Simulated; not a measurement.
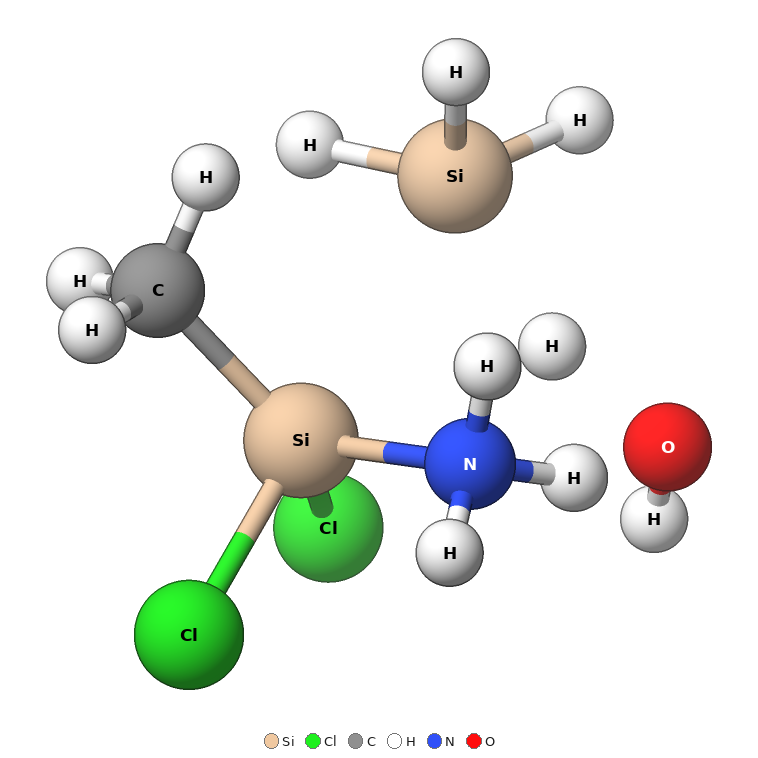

Geometry: start. Level of theory: RKS PBE0-D4/def2-SVP.

Estimate the dipole moment.

Answer. 3.17 D.

Timing: the PBE0-D4/def2-SVP run behind this (18 atoms in its input) needed 1.8 min of wall time on one NVIDIA H100 GPU, with 4 threads of AMD EPYC 7R13. The host and GPU were shared, and the program was a development build.
